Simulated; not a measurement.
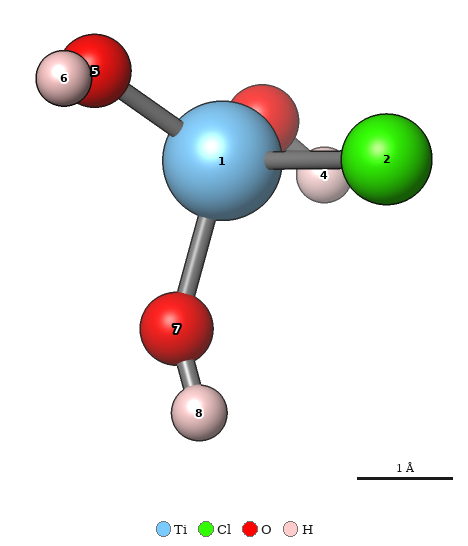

Figure 1. The structure as given in the input (ball-and-stick view, seen at a tilt; atoms are numbered from 1 in the order of the input). Sticks mark near contacts. Bond lengths as drawn: Cl–Ti 2.17 Å, H–O 0.94 to 0.98 Å and O–Ti 1.78 to 1.83 Å.

## Molecular dynamics of TiH3ClO3 (part 1 of 4)

The run: molecular dynamics of TiH3ClO3. Method and program: RKS PBE/def2-SVP.

It belongs to a series of runs on one base structure; here: dynamics from the last frame of an earlier run. Figures and captions count atoms from 1; the log counts them from 0 in places.

The program's output:
```
Engine: dft, aarch64-unknown-linux-gnu
Functional definition: PBE
  parameter kappa = 0.804
  parameter beta = 0.06672455060314922
  exchange = pbe_x(kappa = kappa, mu = beta*pi^2/3)
  correlation = pbe_c(beta = beta)
1178 factors; their error is unknown
mean field evaluation 1: about -41787.2805 eV, gradient 1.0e2 eV
mean field evaluation 2: about -41321.2861 eV, gradient 4.5e2 eV
mean field evaluation 4: about -41783.3033 eV, gradient 1.1e2 eV
mean field evaluation 8: about -41805.2512 eV, gradient 3.3e0 eV
mean field evaluation 16: about -41805.2366 eV, gradient 1.8e-3 eV
mean field -41805.23662777 eV, -1536.3141094635 hartree, gradient 5.5e-5 eV, S^2 0.000000; 0 other end points of the search recorded, 0 dependent functions left out
the calculation of the forces begins
reference -41805.23673418 eV, -1536.3141133738 hartree; 33, 33 occupied and 73, 73 virtual orbitals, 1178 factors
md step     0: t =     0.00 fs  T =    87.5 K  F+E_penalty+E_count = -41805.23662777 eV  E_kin = 0.090482 eV  (30 SCF iters)
these checks for a lower state are left out or cut short: starts, cluster_reference, orbital_swaps, neighbouring_geometries, increment
1178 factors; their error is unknown
mean field -41805.21595190 eV, -1536.3133496393 hartree, gradient 1.3e-5 eV, S^2 0.000000; 0 other end points of the search recorded, 0 dependent functions left out
the calculation of the forces begins
reference -41805.21605832 eV, -1536.3133535499 hartree; 33, 33 occupied and 73, 73 virtual orbitals, 1178 factors
md step     1: t =     0.50 fs  T =    69.5 K  F+E_penalty+E_count = -41805.21595190 eV  E_kin = 0.071919 eV  (32 SCF iters)
[... from here on the SCF iterations and repeated set-up lines of each step are left out, up to the last step ...]
md step     2: t =     1.00 fs  T =    60.0 K  F+E_penalty+E_count = -41805.20892713 eV  E_kin = 0.061993 eV  (32 SCF iters)
md step     3: t =     1.50 fs  T =    66.4 K  F+E_penalty+E_count = -41805.21634073 eV  E_kin = 0.068700 eV  (33 SCF iters)
md step     4: t =     2.00 fs  T =    84.8 K  F+E_penalty+E_count = -41805.23152172 eV  E_kin = 0.087645 eV  (32 SCF iters)
md step     5: t =     2.50 fs  T =    98.3 K  F+E_penalty+E_count = -41805.24405608 eV  E_kin = 0.101689 eV  (32 SCF iters)
md step     6: t =     3.00 fs  T =   100.7 K  F+E_penalty+E_count = -41805.24720890 eV  E_kin = 0.104105 eV  (32 SCF iters)
md step     7: t =     3.50 fs  T =    94.3 K  F+E_penalty+E_count = -41805.24060760 eV  E_kin = 0.097492 eV  (32 SCF iters)
md step     8: t =     4.00 fs  T =    81.8 K  F+E_penalty+E_count = -41805.22828341 eV  E_kin = 0.084629 eV  (32 SCF iters)
md step     9: t =     4.50 fs  T =    68.7 K  F+E_penalty+E_count = -41805.21667148 eV  E_kin = 0.071029 eV  (32 SCF iters)
md step    10: t =     5.00 fs  T =    55.8 K  F+E_penalty+E_count = -41805.21160593 eV  E_kin = 0.057652 eV  (32 SCF iters)
md step    11: t =     5.50 fs  T =    63.2 K  F+E_penalty+E_count = -41805.21629743 eV  E_kin = 0.065357 eV  (32 SCF iters)
md step    12: t =     6.00 fs  T =    75.3 K  F+E_penalty+E_count = -41805.22944719 eV  E_kin = 0.077867 eV  (32 SCF iters)
md step    13: t =     6.50 fs  T =    91.8 K  F+E_penalty+E_count = -41805.24740868 eV  E_kin = 0.094918 eV  (32 SCF iters)
md step    14: t =     7.00 fs  T =   111.3 K  F+E_penalty+E_count = -41805.26465988 eV  E_kin = 0.115128 eV  (32 SCF iters)
md step    15: t =     7.50 fs  T =   114.9 K  F+E_penalty+E_count = -41805.27534136 eV  E_kin = 0.118823 eV  (32 SCF iters)
md step    16: t =     8.00 fs  T =   117.2 K  F+E_penalty+E_count = -41805.27648323 eV  E_kin = 0.121165 eV  (32 SCF iters)
md step    17: t =     8.50 fs  T =   105.4 K  F+E_penalty+E_count = -41805.26869900 eV  E_kin = 0.109022 eV  (32 SCF iters)
md step    18: t =     9.00 fs  T =   101.4 K  F+E_penalty+E_count = -41805.25982339 eV  E_kin = 0.104844 eV  (31 SCF iters)
md step    19: t =     9.50 fs  T =   100.2 K  F+E_penalty+E_count = -41805.25803379 eV  E_kin = 0.103660 eV  (32 SCF iters)
md step    20: t =    10.00 fs  T =   106.7 K  F+E_penalty+E_count = -41805.26707897 eV  E_kin = 0.110330 eV  (32 SCF iters)
md step    21: t =    10.50 fs  T =   126.8 K  F+E_penalty+E_count = -41805.28495124 eV  E_kin = 0.131101 eV  (32 SCF iters)
md step    22: t =    11.00 fs  T =   152.0 K  F+E_penalty+E_count = -41805.30431386 eV  E_kin = 0.157225 eV  (32 SCF iters)
md step    23: t =    11.50 fs  T =   162.0 K  F+E_penalty+E_count = -41805.31677306 eV  E_kin = 0.167510 eV  (32 SCF iters)
md step    24: t =    12.00 fs  T =   156.2 K  F+E_penalty+E_count = -41805.31875991 eV  E_kin = 0.161491 eV  (32 SCF iters)
md step    25: t =    12.50 fs  T =   157.5 K  F+E_penalty+E_count = -41805.31319908 eV  E_kin = 0.162885 eV  (32 SCF iters)
md step    26: t =    13.00 fs  T =   145.2 K  F+E_penalty+E_count = -41805.30524953 eV  E_kin = 0.150139 eV  (32 SCF iters)
md step    27: t =    13.50 fs  T =   138.6 K  F+E_penalty+E_count = -41805.29833900 eV  E_kin = 0.143325 eV  (32 SCF iters)
md step    28: t =    14.00 fs  T =   128.2 K  F+E_penalty+E_count = -41805.29644867 eV  E_kin = 0.132563 eV  (32 SCF iters)
md step    29: t =    14.50 fs  T =   134.1 K  F+E_penalty+E_count = -41805.30180325 eV  E_kin = 0.138682 eV  (32 SCF iters)
md step    30: t =    15.00 fs  T =   147.3 K  F+E_penalty+E_count = -41805.31310510 eV  E_kin = 0.152319 eV  (32 SCF iters)
md step    31: t =    15.50 fs  T =   165.5 K  F+E_penalty+E_count = -41805.32701071 eV  E_kin = 0.171137 eV  (32 SCF iters)
md step    32: t =    16.00 fs  T =   172.9 K  F+E_penalty+E_count = -41805.33831436 eV  E_kin = 0.178817 eV  (32 SCF iters)
md step    33: t =    16.50 fs  T =   188.7 K  F+E_penalty+E_count = -41805.34331891 eV  E_kin = 0.195176 eV  (32 SCF iters)
md step    34: t =    17.00 fs  T =   184.2 K  F+E_penalty+E_count = -41805.34000025 eV  E_kin = 0.190461 eV  (32 SCF iters)
md step    35: t =    17.50 fs  T =   179.5 K  F+E_penalty+E_count = -41805.33021563 eV  E_kin = 0.185643 eV  (32 SCF iters)
md step    36: t =    18.00 fs  T =   159.9 K  F+E_penalty+E_count = -41805.31931877 eV  E_kin = 0.165305 eV  (32 SCF iters)
md step    37: t =    18.50 fs  T =   162.9 K  F+E_penalty+E_count = -41805.31377497 eV  E_kin = 0.168498 eV  (32 SCF iters)
md step    38: t =    19.00 fs  T =   161.2 K  F+E_penalty+E_count = -41805.31619287 eV  E_kin = 0.166737 eV  (31 SCF iters)
md step    39: t =    19.50 fs  T =   167.1 K  F+E_penalty+E_count = -41805.32419570 eV  E_kin = 0.172844 eV  (32 SCF iters)
md step    40: t =    20.00 fs  T =   181.0 K  F+E_penalty+E_count = -41805.33339128 eV  E_kin = 0.187181 eV  (32 SCF iters)
md step    41: t =    20.50 fs  T =   184.6 K  F+E_penalty+E_count = -41805.33778924 eV  E_kin = 0.190885 eV  (32 SCF iters)
md step    42: t =    21.00 fs  T =   180.9 K  F+E_penalty+E_count = -41805.33431932 eV  E_kin = 0.187087 eV  (32 SCF iters)
md step    43: t =    21.50 fs  T =   167.5 K  F+E_penalty+E_count = -41805.32546689 eV  E_kin = 0.173223 eV  (32 SCF iters)
md step    44: t =    22.00 fs  T =   165.7 K  F+E_penalty+E_count = -41805.31534460 eV  E_kin = 0.171381 eV  (32 SCF iters)
md step    45: t =    22.50 fs  T =   161.4 K  F+E_penalty+E_count = -41805.30847261 eV  E_kin = 0.166851 eV  (32 SCF iters)
md step    46: t =    23.00 fs  T =   161.9 K  F+E_penalty+E_count = -41805.30714725 eV  E_kin = 0.167391 eV  (32 SCF iters)
md step    47: t =    23.50 fs  T =   171.8 K  F+E_penalty+E_count = -41805.31186830 eV  E_kin = 0.177652 eV  (32 SCF iters)
md step    48: t =    24.00 fs  T =   176.0 K  F+E_penalty+E_count = -41805.32197722 eV  E_kin = 0.181963 eV  (32 SCF iters)
md step    49: t =    24.50 fs  T =   188.1 K  F+E_penalty+E_count = -41805.33457231 eV  E_kin = 0.194513 eV  (32 SCF iters)
md step    50: t =    25.00 fs  T =   198.9 K  F+E_penalty+E_count = -41805.34548853 eV  E_kin = 0.205688 eV  (33 SCF iters)
md step    51: t =    25.50 fs  T =   199.4 K  F+E_penalty+E_count = -41805.35171406 eV  E_kin = 0.206186 eV  (32 SCF iters)
md step    52: t =    26.00 fs  T =   202.5 K  F+E_penalty+E_count = -41805.35210038 eV  E_kin = 0.209452 eV  (32 SCF iters)
md step    53: t =    26.50 fs  T =   198.3 K  F+E_penalty+E_count = -41805.34823688 eV  E_kin = 0.205051 eV  (32 SCF iters)
md step    54: t =    27.00 fs  T =   193.3 K  F+E_penalty+E_count = -41805.34557710 eV  E_kin = 0.199902 eV  (31 SCF iters)
md step    55: t =    27.50 fs  T =   188.8 K  F+E_penalty+E_count = -41805.34869289 eV  E_kin = 0.195255 eV  (31 SCF iters)
md step    56: t =    28.00 fs  T =   193.2 K  F+E_penalty+E_count = -41805.35752627 eV  E_kin = 0.199805 eV  (32 SCF iters)
md step    57: t =    28.50 fs  T =   198.9 K  F+E_penalty+E_count = -41805.36774263 eV  E_kin = 0.205721 eV  (31 SCF iters)
md step    58: t =    29.00 fs  T =   214.4 K  F+E_penalty+E_count = -41805.37528893 eV  E_kin = 0.221659 eV  (31 SCF iters)
md step    59: t =    29.50 fs  T =   215.0 K  F+E_penalty+E_count = -41805.37788940 eV  E_kin = 0.222320 eV  (32 SCF iters)
md step    60: t =    30.00 fs  T =   204.9 K  F+E_penalty+E_count = -41805.37529675 eV  E_kin = 0.211835 eV  (32 SCF iters)
md step    61: t =    30.50 fs  T =   195.4 K  F+E_penalty+E_count = -41805.36949737 eV  E_kin = 0.202060 eV  (32 SCF iters)
md step    62: t =    31.00 fs  T =   193.7 K  F+E_penalty+E_count = -41805.36402800 eV  E_kin = 0.200313 eV  (32 SCF iters)
md step    63: t =    31.50 fs  T =   198.9 K  F+E_penalty+E_count = -41805.36187897 eV  E_kin = 0.205717 eV  (32 SCF iters)
md step    64: t =    32.00 fs  T =   191.8 K  F+E_penalty+E_count = -41805.36360278 eV  E_kin = 0.198319 eV  (32 SCF iters)
md step    65: t =    32.50 fs  T =   195.9 K  F+E_penalty+E_count = -41805.36925016 eV  E_kin = 0.202542 eV  (32 SCF iters)
md step    66: t =    33.00 fs  T =   208.1 K  F+E_penalty+E_count = -41805.37704657 eV  E_kin = 0.215155 eV  (32 SCF iters)
md step    67: t =    33.50 fs  T =   219.2 K  F+E_penalty+E_count = -41805.38356398 eV  E_kin = 0.226686 eV  (32 SCF iters)
md step    68: t =    34.00 fs  T =   221.6 K  F+E_penalty+E_count = -41805.38532476 eV  E_kin = 0.229171 eV  (32 SCF iters)
md step    69: t =    34.50 fs  T =   213.3 K  F+E_penalty+E_count = -41805.38125963 eV  E_kin = 0.220554 eV  (32 SCF iters)
md step    70: t =    35.00 fs  T =   202.1 K  F+E_penalty+E_count = -41805.37280294 eV  E_kin = 0.209035 eV  (32 SCF iters)
md step    71: t =    35.50 fs  T =   186.5 K  F+E_penalty+E_count = -41805.36336606 eV  E_kin = 0.192856 eV  (31 SCF iters)
md step    72: t =    36.00 fs  T =   182.3 K  F+E_penalty+E_count = -41805.35635891 eV  E_kin = 0.188537 eV  (32 SCF iters)
md step    73: t =    36.50 fs  T =   189.0 K  F+E_penalty+E_count = -41805.35287995 eV  E_kin = 0.195451 eV  (32 SCF iters)
md step    74: t =    37.00 fs  T =   184.9 K  F+E_penalty+E_count = -41805.35337052 eV  E_kin = 0.191240 eV  (31 SCF iters)
md step    75: t =    37.50 fs  T =   186.8 K  F+E_penalty+E_count = -41805.35513842 eV  E_kin = 0.193163 eV  (31 SCF iters)
md step    76: t =    38.00 fs  T =   190.0 K  F+E_penalty+E_count = -41805.35372818 eV  E_kin = 0.196520 eV  (31 SCF iters)
md step    77: t =    38.50 fs  T =   185.1 K  F+E_penalty+E_count = -41805.34750640 eV  E_kin = 0.191445 eV  (31 SCF iters)
md step    78: t =    39.00 fs  T =   177.0 K  F+E_penalty+E_count = -41805.33697364 eV  E_kin = 0.183003 eV  (31 SCF iters)
md step    79: t =    39.50 fs  T =   159.0 K  F+E_penalty+E_count = -41805.32393296 eV  E_kin = 0.164448 eV  (32 SCF iters)
md step    80: t =    40.00 fs  T =   148.6 K  F+E_penalty+E_count = -41805.31049801 eV  E_kin = 0.153625 eV  (32 SCF iters)
md step    81: t =    40.50 fs  T =   135.3 K  F+E_penalty+E_count = -41805.29950965 eV  E_kin = 0.139919 eV  (32 SCF iters)
md step    82: t =    41.00 fs  T =   130.2 K  F+E_penalty+E_count = -41805.29434964 eV  E_kin = 0.134670 eV  (32 SCF iters)
md step    83: t =    41.50 fs  T =   132.8 K  F+E_penalty+E_count = -41805.29618404 eV  E_kin = 0.137319 eV  (32 SCF iters)
md step    84: t =    42.00 fs  T =   142.1 K  F+E_penalty+E_count = -41805.30384155 eV  E_kin = 0.146921 eV  (32 SCF iters)
md step    85: t =    42.50 fs  T =   154.1 K  F+E_penalty+E_count = -41805.31301051 eV  E_kin = 0.159354 eV  (32 SCF iters)
md step    86: t =    43.00 fs  T =   155.5 K  F+E_penalty+E_count = -41805.31689287 eV  E_kin = 0.160813 eV  (32 SCF iters)
md step    87: t =    43.50 fs  T =   151.1 K  F+E_penalty+E_count = -41805.31154387 eV  E_kin = 0.156238 eV  (32 SCF iters)
md step    88: t =    44.00 fs  T =   135.0 K  F+E_penalty+E_count = -41805.29745113 eV  E_kin = 0.139565 eV  (32 SCF iters)
md step    89: t =    44.50 fs  T =   112.1 K  F+E_penalty+E_count = -41805.28076800 eV  E_kin = 0.115895 eV  (32 SCF iters)
md step    90: t =    45.00 fs  T =    95.2 K  F+E_penalty+E_count = -41805.26971525 eV  E_kin = 0.098398 eV  (32 SCF iters)
md step    91: t =    45.50 fs  T =    95.3 K  F+E_penalty+E_count = -41805.26896621 eV  E_kin = 0.098559 eV  (32 SCF iters)
md step    92: t =    46.00 fs  T =   105.6 K  F+E_penalty+E_count = -41805.27798864 eV  E_kin = 0.109246 eV  (32 SCF iters)
md step    93: t =    46.50 fs  T =   119.7 K  F+E_penalty+E_count = -41805.29061129 eV  E_kin = 0.123798 eV  (32 SCF iters)
md step    94: t =    47.00 fs  T =   129.7 K  F+E_penalty+E_count = -41805.29975015 eV  E_kin = 0.134125 eV  (32 SCF iters)
md step    95: t =    47.50 fs  T =   125.3 K  F+E_penalty+E_count = -41805.30168767 eV  E_kin = 0.129546 eV  (32 SCF iters)
md step    96: t =    48.00 fs  T =   127.2 K  F+E_penalty+E_count = -41805.29727660 eV  E_kin = 0.131507 eV  (32 SCF iters)
md step    97: t =    48.50 fs  T =   121.2 K  F+E_penalty+E_count = -41805.28821025 eV  E_kin = 0.125320 eV  (32 SCF iters)
md step    98: t =    49.00 fs  T =   108.1 K  F+E_penalty+E_count = -41805.27898901 eV  E_kin = 0.111783 eV  (31 SCF iters)
md step    99: t =    49.50 fs  T =   101.1 K  F+E_penalty+E_count = -41805.27466528 eV  E_kin = 0.104575 eV  (33 SCF iters)
these checks for a lower state are left out or cut short: starts, cluster_reference, orbital_swaps, neighbouring_geometries, increment
1178 factors; their error is unknown
mean field -41805.27678874 eV, -1536.3155853519 hartree, gradient 1.3e-5 eV, S^2 0.000000; 0 other end points of the search recorded, 0 dependent functions left out
the calculation of the forces begins
reference -41805.27689523 eV, -1536.3155892652 hartree; 33, 33 occupied and 73, 73 virtual orbitals, 1178 factors
1178 factors; their error is unknown
mean field evaluation 832: about -41803.1905 eV, gradient 3.2e1 eV
mean field -41805.27678874 eV, -1536.3155853519 hartree, gradient 1.3e-5 eV, S^2 0.000000; 1 other end points of the search recorded, 0 dependent functions left out
the calculation of the forces begins
reference -41805.27689523 eV, -1536.3155892652 hartree; 33, 33 occupied and 73, 73 virtual orbitals, 1178 factors
md step   100: t =    50.00 fs  T =   107.6 K  F+E_penalty+E_count = -41805.27678874 eV  E_kin = 0.111225 eV  (31 SCF iters)
```

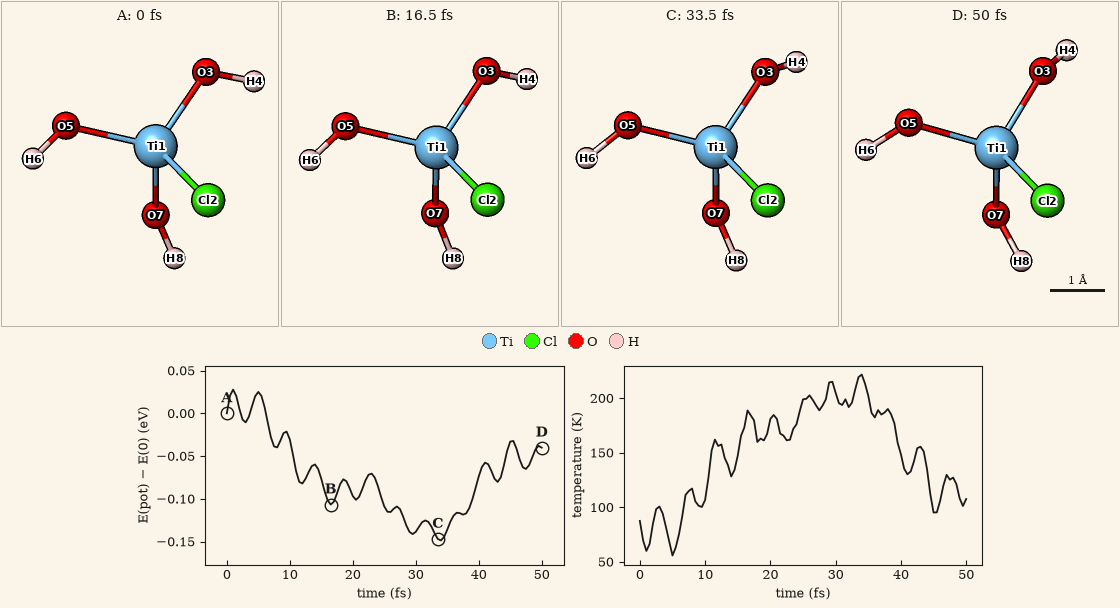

Figure 2. Frames of the molecular dynamics (ball-and-stick, seen at a tilt) above the curves, on which the letters mark them. The trajectory kept here has 101 frames over 50 fs. The temperature starts at 88 K, ranges from 56 to 222 K and averages 167 K over the second half. The potential energy ends 0.040 eV below its first value. After an unweighted best fit of the last frame on the first, the root-mean-square displacement is 0.35 Å, and H4 has moved furthest (0.61 Å).

```
Total energy: -41805.27689523 eV, -1536.3155892652 hartree
Atom 0 at    -0.034878    -0.033373    -0.016029 Å, force    -0.544208    -0.744739     0.390032 eV/Å
Atom 1 at     0.026845     0.103652     2.249570 Å, force     0.104181    -0.145291    -0.495892 eV/Å
Atom 2 at     1.576696    -0.076745    -0.766782 Å, force    -0.645506     0.802612     0.699319 eV/Å
Atom 3 at     2.156708    -0.586190    -1.321828 Å, force     0.615368    -0.653587    -0.606209 eV/Å
Atom 4 at    -0.912245     1.459912    -0.538563 Å, force    -1.209746    -0.502553    -0.705584 eV/Å
Atom 5 at    -1.856165     1.391029    -0.884808 Å, force     1.253450     0.168497     0.513741 eV/Å
Atom 6 at    -0.925449    -1.596342    -0.412126 Å, force     0.157809     0.312309     1.079380 eV/Å
Atom 7 at    -1.172812    -2.245517     0.310241 Å, force     0.268653     0.762752    -0.874786 eV/Å
Dipole moment:    -0.162037    -0.426151    -0.440521 e Å
```

Trajectory as extended XYZ (Å, eV, eV/Å), 90 of the 101 frames kept, from step=0 to step=100:
```
8
Properties=species:S:1:pos:R:3:forces:R:3 step=0 time_fs=0.0 energy=-41805.23663 temperature=87.5
Ti    0.0043    0.0341    0.0236   -0.8406  -2.0873  -0.9391
Cl   -0.0405    0.0308    2.1936    0.1131   0.1670   0.8904
O     1.6717   -0.1297   -0.6371    0.1000   0.1159   0.1653
H     2.1829   -0.9274   -0.3893   -0.0115   0.1276  -0.1475
O    -0.9129    1.3966   -0.6536    1.1577   0.2164  -0.4202
H    -1.7952    1.6356   -0.3892   -1.1714   0.3132   0.2402
O    -0.9064   -1.5073   -0.3709    1.1965   2.6109  -0.4268
H    -1.2361   -2.3353   -0.0742   -0.5438  -1.4637   0.6379
8
Properties=species:S:1:pos:R:3:forces:R:3 step=1 time_fs=0.5 energy=-41805.21595 temperature=69.5
Ti    0.0043    0.0342    0.0242   -0.8205  -2.1226  -0.9752
Cl   -0.0403    0.0317    2.1922    0.1130   0.1677   0.9231
O     1.6722   -0.1291   -0.6378    0.2626  -0.1634   0.2516
H     2.1825   -0.9371   -0.3915   -0.1933   0.4113  -0.2287
O    -0.9142    1.3954   -0.6519    1.4618   0.1410  -0.5184
H    -1.7904    1.6345   -0.3882   -1.4865   0.4051   0.3329
O    -0.9062   -1.5082   -0.3703    1.2901   2.8147  -0.4868
H    -1.2376   -2.3330   -0.0776   -0.6271  -1.6538   0.7014
8
Properties=species:S:1:pos:R:3:forces:R:3 step=2 time_fs=1.0 energy=-41805.20893 temperature=60.0
Ti    0.0043    0.0341    0.0248   -0.7993  -2.1489  -1.0081
Cl   -0.0401    0.0325    2.1910    0.1129   0.1684   0.9571
O     1.6727   -0.1285   -0.6385    0.3922  -0.3938   0.3194
H     2.1819   -0.9456   -0.3944   -0.3390   0.6451  -0.2921
O    -0.9152    1.3942   -0.6503    1.5720   0.1205  -0.5613
H    -1.7887    1.6346   -0.3867   -1.6067   0.4429   0.3694
O    -0.9060   -1.5087   -0.3699    1.2561   2.7055  -0.4418
H    -1.2410   -2.3351   -0.0794   -0.5882  -1.5398   0.6574
8
Properties=species:S:1:pos:R:3:forces:R:3 step=3 time_fs=1.5 energy=-41805.21634 temperature=66.4
Ti    0.0043    0.0339    0.0255   -0.7794  -2.1648  -1.0383
Cl   -0.0399    0.0332    2.1898    0.1129   0.1690   0.9912
O     1.6732   -0.1281   -0.6392    0.4716  -0.5469   0.3619
H     2.1808   -0.9524   -0.3983   -0.4324   0.8009  -0.3304
O    -0.9161    1.3930   -0.6489    1.4647   0.1619  -0.5401
H    -1.7906    1.6355   -0.3844   -1.5061   0.4169   0.3414
O    -0.9056   -1.5087   -0.3695    1.1127   2.3372  -0.3128
H    -1.2455   -2.3410   -0.0799   -0.4440  -1.1742   0.5271
```

Time and hardware: the PBE/def2-SVP dynamics run behind this (8 atoms in its input) took 3.9 min on 2 threads of Arm Neoverse V1, with a peak memory of 0.15 GiB. Command: `dft run input.yaml --threads 2 --pin off --max-ram 3072MiB --backend cpu --events-out ev --progress --plain --runs-dir out`. The host was shared, so the time is rough. The program was a development build.
